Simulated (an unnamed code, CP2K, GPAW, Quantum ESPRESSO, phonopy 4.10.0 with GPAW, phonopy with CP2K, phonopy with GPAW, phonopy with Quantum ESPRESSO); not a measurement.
Consider TlSi, space group Pm-3m.

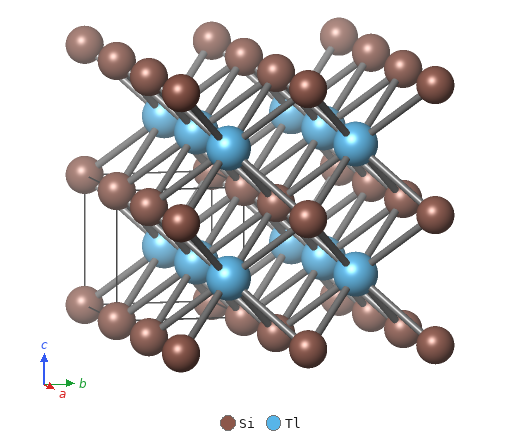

The structure (silicon brown, thallium blue). 3×2×2 cells are drawn. Some periodic images of atoms are drawn too.

Symmetry: Pm-3m, No. 221, cubic system. The conventional cell has a = 3.497 Å, b = 3.497 Å, c = 3.497 Å, α = 90.00°, β = 90.00°, γ = 90.00°. Si has 8 Tl at 3.03 Å nearest. Tl has 8 Si at 3.03 Å nearest. Farther neighbours are not listed.

```cif
data_structure
_symmetry_space_group_name_H-M 'P 1'
_symmetry_Int_Tables_number 1
_cell_length_a 3.4968
_cell_length_b 3.4968
_cell_length_c 3.4968
_cell_angle_alpha 90.000
_cell_angle_beta 90.000
_cell_angle_gamma 90.000
_cell_volume 42.76
loop_
_atom_site_label
_atom_site_type_symbol
_atom_site_fract_x
_atom_site_fract_y
_atom_site_fract_z
_atom_site_occupancy
Si1 Si 0.00000 0.00000 0.00000 1
Tl2 Tl 0.50000 0.50000 0.50000 1
```

Method: DFT LDA, scalar-relativistic, plane waves, GPAW PAW setups (phonopy 4.10.0 with GPAW 26.7.0). Run with cutoff 500 eV, smearing width 0.1 eV, 12×12×12 k-mesh, 1×1×1 supercell, displacement 0.02 Å, n displaced cells 2.

No LO-TO term; unit eigenvectors of the mass-weighted matrix.

Q: Give the vibrational modes at Γ at this level of theory.

2 atoms give 6 modes, of which three are translations at zero and 3 are optical. In the optical mode the centre of mass rests, so Si takes the share M(Tl)/(M(Si) + M(Tl)) = 88 % of the kinetic energy. The highest mode in this list at Γ lies at 134.1 cm⁻¹.

Modes at Γ, with each element's share of the kinetic energy:

```
mode  frequency (cm⁻¹)  symmetry  Si %  Tl %
   1               0.0       T1u    12    88
   2               0.0       T1u    12    88
   3               0.0       T1u    12    88
   4             134.1       T1u    88    12
   5             134.1       T1u    88    12
   6             134.1       T1u    88    12
```

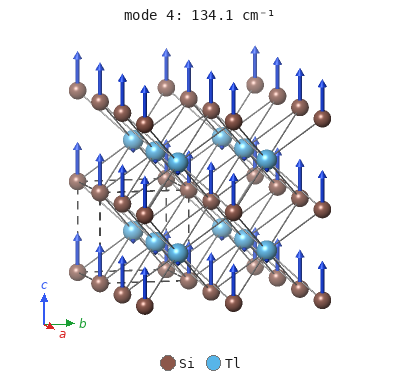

Displacement patterns of mode 4 at Γ; arrows are exaggerated. 3×2×2 cells are drawn.

Measured cost: 87 s on 2 MPI ranks of Arm Neoverse N1, shared host (GPAW, forces on displaced supercells, LDA, TlSi, 2 atoms, k-mesh 12×12×12, supercell 1×1×1).

[Host names and launcher messages were left out of these logs when they were recorded.]

[Logs are printed without paths, hosts, clocks, repeated set-up lines and the standing remarks that a program may print on its own settings, such as how far it seeks lower states.]

[Hosts, paths, dates, database ids (printed as entryN), source tags and the programs' standing remarks are cut or masked in the printed files.]

[This study's Quantum ESPRESSO runs used version 7.5.]
